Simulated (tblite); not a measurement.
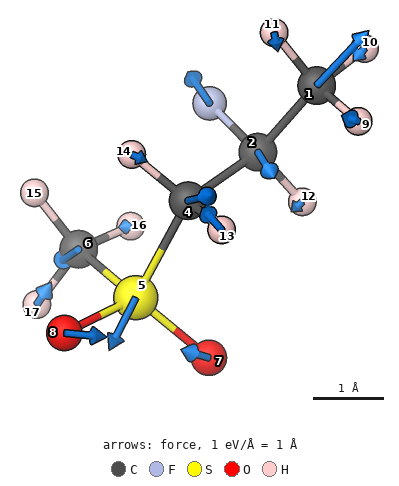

Starting geometry of C4H9FO2S with the computed forces as blue arrows. Style: ball-and-stick. Shown from a free direction.

The calculation used GFN2-xTB geometry optimisation, gas phase (tblite). 

What follows when this structure is relaxed?

It isn't relaxed: the largest force vector, on a C atom, is 1.33 eV/Å. The final displacements have little in common with the starting forces (cosine between the two patterns 0.11). The energy falls by 0.127 eV in 92 geometry steps. The atom that moves furthest after the best rigid fit is an H atom (0.45 Å). Largest moves by element: H 0.45 Å, F 0.27 Å, O 0.23 Å, C 0.16 Å, S 0.07 Å. Some distances before and after: C–S 1.783 → 1.832 Å, C–F 1.357 → 1.389 Å, C–H 1.114 → 1.086 Å, C–S 1.785 → 1.809 Å. Bond angles that change, for instance: O–S–O 120.5° → 117.8°, C–C–H 111.6° → 109.2°, F–C–H 108.0° → 105.7°.
